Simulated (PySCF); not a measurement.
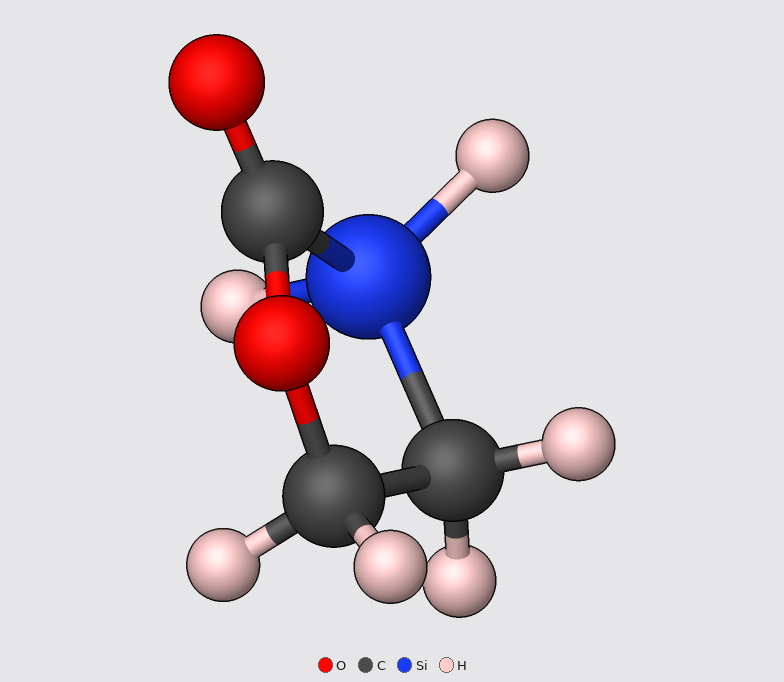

Figure drawn from computed geometries.

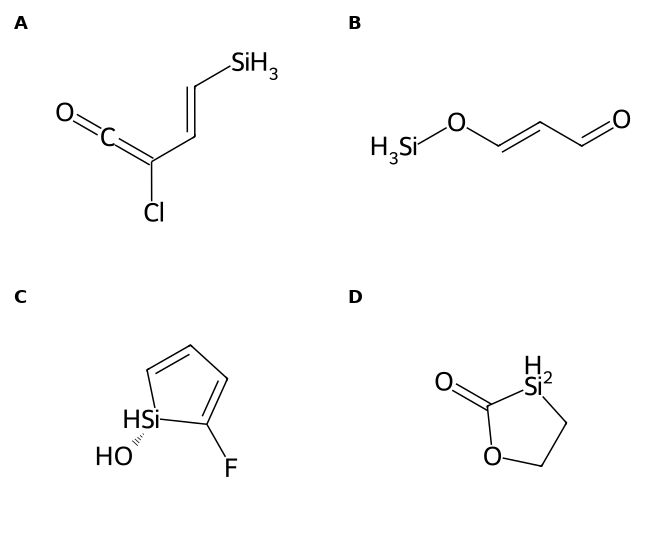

Which structural formula matches the 3D model?

D, `O=C1OCC[SiH2]1`.

Cost: 4 timed runs behind this (inputs of 12 atoms) took 40 to 90 s of wall time each, on one thread of various Arm Neoverse processors. The hosts were shared, so the times are rough.
